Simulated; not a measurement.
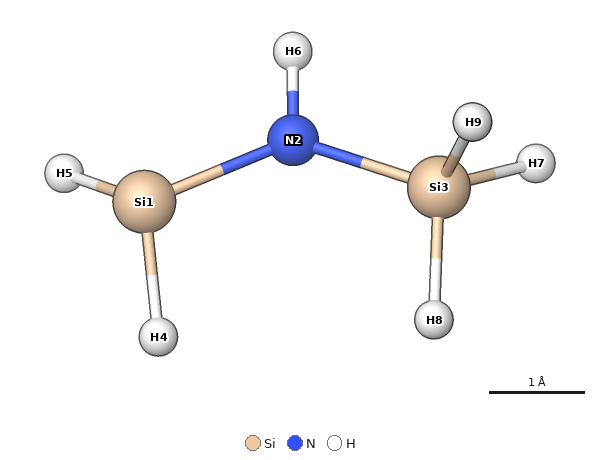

*The input geometry (ball-and-stick view, seen at a tilt; atoms are numbered from 1 in the order of the input).*

# Run report: Si$_{2}$NH$_{6}$, frequency calculation

- system: Si$_{2}$NH$_{6}$, multiplicity 2, SMILES [SiH2]N[SiH3]
- method: HF/STO-3G, UHF

The geometry was optimised with HF/STO-3G. Figures and captions count atoms from 1; the log counts them from 0 in places.

**The input**
```yaml
crystal:
  periodic: [false, false, false]
  atoms:
    - {symbol: Si, position_ang: [-1.219227, 0.982649, -0.874112]}
    - {symbol: "N", position_ang: [0.259739, 0.563637, -0.080573]}
    - {symbol: Si, position_ang: [0.619947, -0.834947, 0.865884]}
    - {symbol: H, position_ang: [-1.746413, -0.226678, -1.428856]}
    - {symbol: H, position_ang: [-0.892092, 1.855560, -1.961405]}
    - {symbol: H, position_ang: [0.901930, 1.338805, 0.060852]}
    - {symbol: H, position_ang: [2.002030, -1.161141, 0.755246]}
    - {symbol: H, position_ang: [-0.169154, -1.921525, 0.396131]}
    - {symbol: H, position_ang: [0.331640, -0.642661, 2.249933]}
basis:
  gaussian: {orbitals: STO-3G}
hamiltonian: {xc: hf}
phonons: {temperatures: {t_min: 298.15, t_max: 298.15, t_step: 1}}
magnetization: {spin_polarized: true, initial_magnetization: 1}
```

Launch command:
```bash
dft run in.yaml --threads 1 --pin off --max-ram 3480MiB --events-out events.jsonl --progress --plain --runs-dir runs
```

**The program's output**
```
Functional definition: HF
  name "HF"
  exchange = exact_x
  correlation = 0
383 factors; integrals over basis functions are off by at most 1.1e-5 eV
mean field evaluation 1: about -17099.2206 eV, gradient 1.0e1 eV
mean field evaluation 2: about -17099.2734 eV, gradient 1.0e1 eV
mean field evaluation 4: about -17100.1548 eV, gradient 1.3e0 eV
mean field evaluation 8: about -17100.1927 eV, gradient 2.1e-4 eV
mean field -17100.19220580 eV, -628.4204726364 hartree, gradient 1.3e-5 eV, S^2 0.752075; 0 other end points of the search recorded, 0 dependent functions left out
the calculation of the forces begins
reference -17100.19220580 eV, -628.4204726364 hartree; 21, 20 occupied and 8, 9 virtual orbitals, 383 factors
these checks for a lower state are left out or cut short: stability, starts, cluster_reference, orbital_swaps, neighbouring_geometries, increment
383 factors; integrals over basis functions are off by at most 1.1e-5 eV
mean field evaluation 16: about -17100.1921 eV, gradient 5.8e-5 eV
mean field -17100.19208832 eV, -628.4204683193 hartree, gradient 1.3e-6 eV, S^2 0.752063; 0 other end points of the search recorded, 0 dependent functions left out
[... from here on the field's lines of each further geometry are left out, up to the last ...]
the calculation of the forces begins
reference -17100.19211855 eV, -628.4204694304 hartree; 21, 20 occupied and 8, 9 virtual orbitals, 383 factors
these checks for a lower state are left out or cut short: stability, starts, cluster_reference, orbital_swaps, neighbouring_geometries, increment
383 factors; integrals over basis functions are off by at most 1.1e-5 eV
mean field evaluation 384: about -17100.1398 eV, gradient 4.1e-5 eV
mean field -17100.19211851 eV, -628.4204694287 hartree, gradient 1.3e-6 eV, S^2 0.752076; 0 other end points of the search recorded, 0 dependent functions left out
the calculation of the forces begins
reference -17100.19211851 eV, -628.4204694287 hartree; 21, 20 occupied and 8, 9 virtual orbitals, 383 factors
Total energy: -17100.19220580 eV, -628.4204726364 hartree
Atom 0 at    -1.219227     0.982649    -0.874112 Å, force     0.000124     0.000344    -0.000369 eV/Å
Atom 1 at     0.259739     0.563637    -0.080573 Å, force     0.000377    -0.001129     0.000873 eV/Å
Atom 2 at     0.619947    -0.834947     0.865884 Å, force     0.000202     0.000479    -0.000445 eV/Å
Atom 3 at    -1.746413    -0.226678    -1.428856 Å, force    -0.000038     0.000204     0.000070 eV/Å
Atom 4 at    -0.892092     1.855560    -1.961405 Å, force     0.000044    -0.000113     0.000188 eV/Å
Atom 5 at     0.901930     1.338805     0.060852 Å, force    -0.000594     0.000354    -0.000511 eV/Å
Atom 6 at     2.002030    -1.161141     0.755246 Å, force     0.000010     0.000018     0.000112 eV/Å
Atom 7 at    -0.169154    -1.921525     0.396131 Å, force    -0.000067     0.000038     0.000175 eV/Å
Atom 8 at     0.331640    -0.642661     2.249933 Å, force    -0.000058    -0.000195    -0.000093 eV/Å
Dipole moment:    -0.070221     0.151613     0.172114 e Å
Vibrations: 71.60 142.52 248.73 433.33 710.34 815.36 867.03 981.52 1004.68 1131.41 1195.87 1216.50 1243.17 1264.33 1554.75 2798.95 2851.04 2851.64 2890.34 2914.30 4066.67 cm⁻¹, zero-point energy 1.937505 eV
```

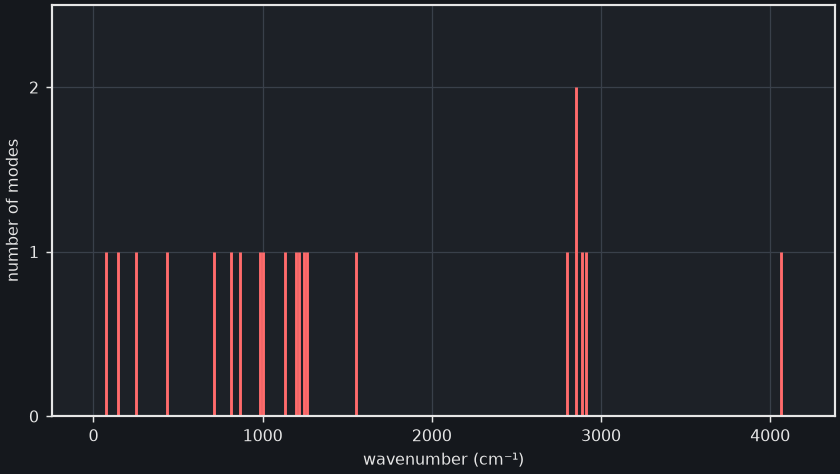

*Harmonic vibrational wavenumbers from the force constants; neighbouring modes closer than 18 cm⁻¹ are counted in one stick.*

21 modes from 72 to 4067 cm⁻¹, none imaginary.

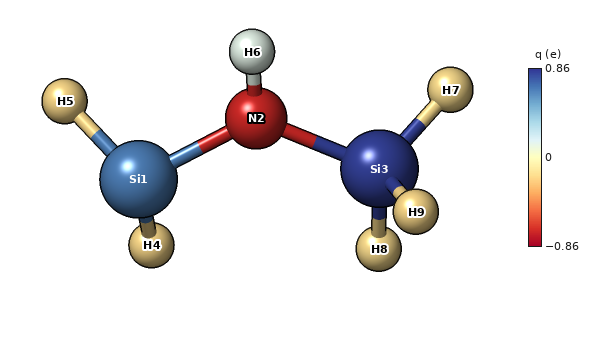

*Mulliken charges, as the colour of each atom (ball-and-stick view, seen at a tilt; atoms are numbered from 1 in the order of the input).*

By element: Si +0.65 to +0.82, N −0.71 and H −0.18 to +0.13 e.

**Results in brief**

```json
{"quantity": "outcome", "value": "converged"}
{"quantity": "total energy", "value": "−628.420473 hartree"}
{"quantity": "basis functions", "value": "29"}
{"quantity": "largest force", "value": "0.001 eV/Å"}
{"quantity": "⟨S²⟩", "value": "0.752"}
{"quantity": "zero-point energy", "value": "0.071202 hartree"}
{"quantity": "dipole moment", "value": "1.15 D"}
{"quantity": "wavenumbers, lowest and highest", "value": "72 and 4067 cm⁻¹"}
{"quantity": "hardware", "value": "1 thread of Arm Neoverse V1, 112 GiB of memory available, shared host"}
{"quantity": "wall time", "value": "22 s"}
{"quantity": "peak memory", "value": "0.082 GiB"}
```
